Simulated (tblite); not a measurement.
## C4H11NSi: saddle-point search

C4H11NSi, SMILES C1C[SiH2]CCN1, computed with GFN2-xTB saddle search (eigenvector following) and harmonic vibrations, gas phase (tblite 0.8.0).

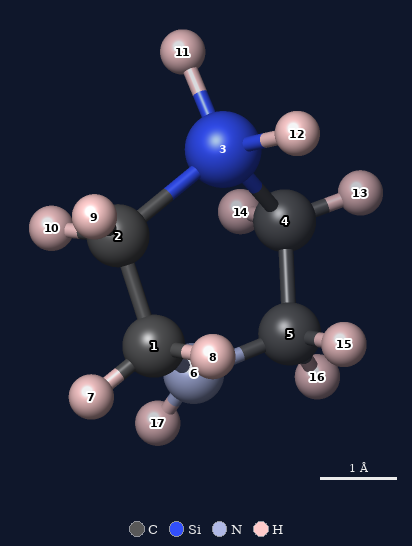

*The input geometry (ball-and-stick view, seen at a tilt; atoms are numbered from 1 in the order of the input).*

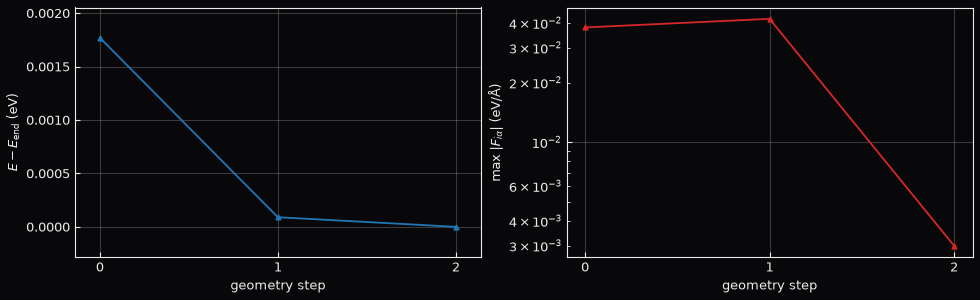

*Progress of the saddle-point search, step by step (steps are counted from 0).*

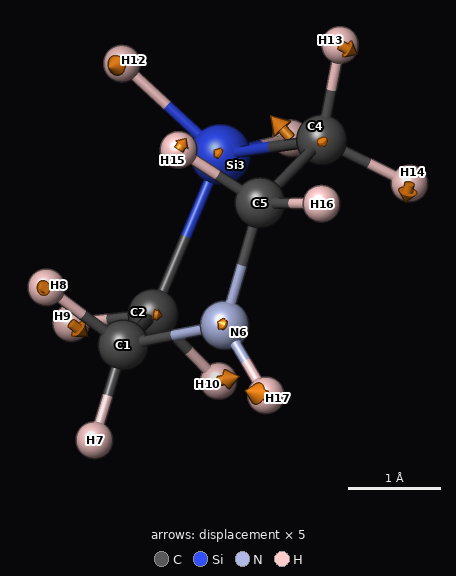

*The starting structure with the displacements as orange arrows, magnified 5 times (ball-and-stick view, seen at a tilt). The two geometries are laid on each other by the best rigid fit.*

The atom that moves furthest after the best rigid fit is H11 (0.070 Å). By element the largest moves are H 0.070 Å, C 0.022 Å, N 0.021 Å, Si 0.019 Å. Over 2 geometry steps the energy falls by 0.002 eV. The largest force component goes from 0.038 to 0.003 eV/Å. (Atoms are counted from 1 in the order of the input.)

These pictures come from the run below.

### The input
```
{"job": {"xc": "GFN2-xTB", "basis": "xTB", "kind": "saddle"}, "charge": 0, "multiplicity": 1}
C      1.211712     0.911005    -0.299144
C      1.493335    -0.596983    -0.193763
Si     0.076451    -1.446840     0.751995
C     -1.507623    -0.570241     0.164141
C     -1.231155     0.932941    -0.003512
N     -0.088431     1.184361    -0.825138
H      1.959764     1.390671    -0.937061
H      1.295651     1.354618     0.706912
H      2.456847    -0.753458     0.291263
H      1.574061    -1.006610    -1.201598
H      0.028956    -2.883996     0.454938
H      0.250157    -1.240098     2.198131
H     -2.333574    -0.712240     0.861480
H     -1.829460    -0.973468    -0.796855
H     -1.062822     1.372223     0.993748
H     -2.100087     1.430164    -0.443280
H     -0.193782     1.607952    -1.722257
```

The first line tells a small driver script what to run in tblite; the rest is the geometry in Å.

Launched with:
```bash
OMP_NUM_THREADS=1 python <driver script> task.json out
```

### The program's output
```
step      E/eV     max force
  0    -511.66497   0.0478
  1    -511.66665   0.0477
  2    -511.66674   0.0030
lowest wavenumbers (cm-1): -657.2 126.4 187.7 272.9 354.2 390.3
```

### Trajectory as extended XYZ (Å, eV, eV/Å), 3 frames, from step=0 to step=2
```
17
Properties=species:S:1:pos:R:3:forces:R:3 step=0 energy=-511.66497
C     1.2117    0.9110   -0.2991    0.0240   0.0080  -0.0050
C     1.4933   -0.5970   -0.1938   -0.0140  -0.0030  -0.0070
Si    0.0765   -1.4468    0.7520    0.0030  -0.0010   0.0000
C    -1.5076   -0.5702    0.1641    0.0020   0.0010   0.0000
C    -1.2312    0.9329   -0.0035    0.0060   0.0040  -0.0050
N    -0.0884    1.1844   -0.8251   -0.0200   0.0380   0.0210
H     1.9598    1.3907   -0.9371   -0.0050  -0.0080   0.0030
H     1.2957    1.3546    0.7069    0.0270  -0.0040   0.0080
H     2.4568   -0.7535    0.2913   -0.0030   0.0000  -0.0030
H     1.5741   -1.0066   -1.2016   -0.0060  -0.0020  -0.0020
H     0.0290   -2.8840    0.4549    0.0000  -0.0030   0.0090
H     0.2502   -1.2401    2.1981    0.0000   0.0020   0.0000
H    -2.3336   -0.7122    0.8615    0.0080   0.0000  -0.0080
H    -1.8295   -0.9735   -0.7969    0.0050  -0.0040  -0.0060
H    -1.0628    1.3722    0.9937   -0.0250  -0.0030   0.0120
H    -2.1001    1.4302   -0.4433   -0.0030  -0.0040  -0.0050
H    -0.1938    1.6080   -1.7223    0.0010  -0.0210  -0.0120
17
Properties=species:S:1:pos:R:3:forces:R:3 step=1 energy=-511.66665
C     1.2160    0.9063   -0.2943   -0.0010  -0.0020   0.0000
C     1.4803   -0.6065   -0.2112    0.0100  -0.0080  -0.0050
Si    0.0794   -1.4393    0.7712    0.0010  -0.0100   0.0050
C    -1.4989   -0.5794    0.1463   -0.0090  -0.0060  -0.0010
C    -1.2347    0.9286   -0.0004    0.0010   0.0000  -0.0010
N    -0.0860    1.1993   -0.8081   -0.0040   0.0160  -0.0270
H     1.9618    1.3832   -0.9362    0.0000   0.0000   0.0000
H     1.3216    1.3359    0.7168   -0.0010  -0.0040  -0.0090
H     2.4574   -0.7800    0.2411   -0.0200   0.0040  -0.0100
H     1.5215   -1.0087   -1.2252    0.0000   0.0100   0.0230
H     0.0374   -2.8879    0.5306    0.0010   0.0200   0.0030
H     0.2544   -1.1791    2.2094   -0.0020  -0.0040  -0.0170
H    -2.3440   -0.7362    0.8173    0.0140   0.0030  -0.0120
H    -1.7860   -0.9787   -0.8282    0.0050   0.0080   0.0190
H    -1.0906    1.3581    1.0060   -0.0020  -0.0050  -0.0090
H    -2.1026    1.4200   -0.4489    0.0020   0.0000   0.0000
H    -0.1871    1.6644   -1.6863    0.0050  -0.0220   0.0420
17
Properties=species:S:1:pos:R:3:forces:R:3 step=2 energy=-511.66674
C     1.2160    0.9065   -0.2950    0.0000   0.0000   0.0000
C     1.4810   -0.6058   -0.2094   -0.0010   0.0010   0.0010
Si    0.0792   -1.4398    0.7697    0.0000   0.0010  -0.0010
C    -1.4992   -0.5787    0.1481    0.0010   0.0010   0.0010
C    -1.2348    0.9288   -0.0008    0.0000   0.0000   0.0000
N    -0.0862    1.1978   -0.8090    0.0000   0.0000  -0.0030
H     1.9614    1.3828   -0.9378    0.0000   0.0000   0.0000
H     1.3215    1.3377    0.7151    0.0000   0.0000   0.0000
H     2.4564   -0.7777    0.2454    0.0020  -0.0010   0.0010
H     1.5254   -1.0086   -1.2222    0.0000  -0.0010  -0.0020
H     0.0366   -2.8864    0.5240    0.0000  -0.0020   0.0000
H     0.2541   -1.1853    2.2079    0.0000   0.0010   0.0020
H    -2.3423   -0.7342    0.8209   -0.0010   0.0000   0.0010
H    -1.7889   -0.9784   -0.8247    0.0000  -0.0010  -0.0020
H    -1.0905    1.3596    1.0046    0.0000   0.0000   0.0000
H    -2.1024    1.4199   -0.4501    0.0000   0.0000   0.0000
H    -0.1873    1.6616   -1.6867    0.0000   0.0010   0.0020
```

### Results in brief

| quantity | value |
| --- | --- |
| outcome | converged |
| total energy | −511.6667 eV |
| point group | Cs |
| hardware | 1 CPU thread, shared host |
| wall time | 1.8 s |
| peak memory | 0.19 GiB |

Hardware: one thread of Intel Xeon Platinum 8581C. The machine was shared with other jobs.
